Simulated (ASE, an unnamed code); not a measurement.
The Lowdin charge (valence less population) computed for twisted h-ZnO/Janus MoSSe double bilayer, 38.21°.

Method: Kohn-Sham DFT, PBE+D4, PAW (set soft_2, large core), plane waves (unnamed code). Settings: cutoff 420 eV, 1×1×1 k-mesh, Fermi-Dirac occupations, smearing width 0.05 eV. One k-point samples the zone, so gaps and level spacings can miss the band edges. The program's warnings: datasets by core and xc potential rough in thin density. Beside vacuum, support functions can miss their usual error bounds without a warning.

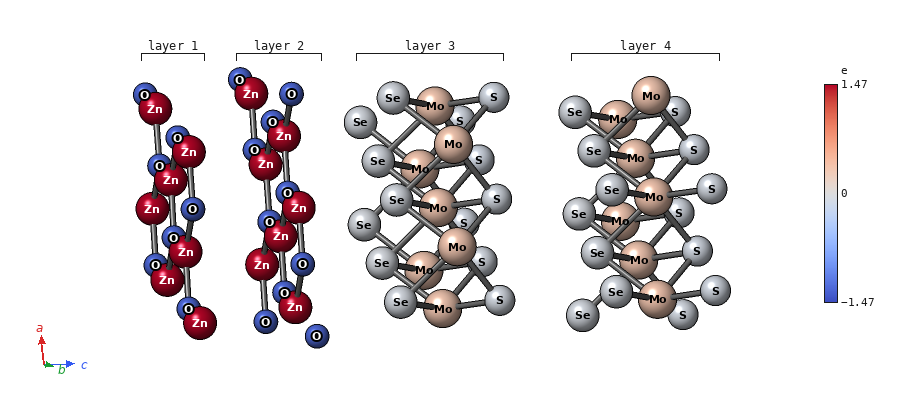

Atoms coloured by Lowdin charge (valence less population). Bonds to atoms that aren't drawn are left out. Some periodic images of atoms are drawn too.

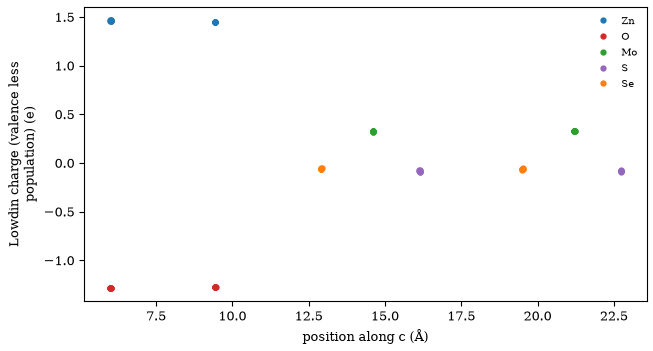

Lowdin charge (valence less population) along the cell.

Question: What does this show?

Of the Lowdin charge (valence less population) by atom, the largest in size is 1.47 e, on Zn11; means by element: Zn 1.46, O -1.28, Mo 0.33, S -0.08, Se -0.06. Electrons move towards the most electronegative element, O, which turns negative.

Wall times in the study that this comes from, which may hold more runs than are used here (ZnMoSeSO, 70 atoms), on shared hosts:

| program | run | level | k-mesh | cutoff | hardware | runs | wall time |
| --- | --- | --- | --- | --- | --- | --- | --- |
| ASE | building the cell | – | – | – | 1 thread of Intel Xeon at 2.80GHz (Skylake/Cascade Lake) | 1 | 1.8 s |
| unnamed code | SCF and DOS | PBE+D4 | 1×1×1 | 420 eV | 4 threads of Arm Neoverse V2 | 2 | 46 to 48 s each |
| unnamed code | SCF | PBE+D4, low-accuracy support functions | 1×1×1 | 420 eV | 4 threads of Arm Neoverse V2 | 1 | 4.7 min |
| unnamed code | SCF (altered settings) | PBE+D4, medium-accuracy support functions | 1×1×1 | 464 eV | 4 threads of Arm Neoverse V2 | 3 | 2 to 2.4 min each |

[Hosts, paths, dates, database ids (printed as entryN), source tags and the programs' standing remarks are cut or masked in the printed files.]
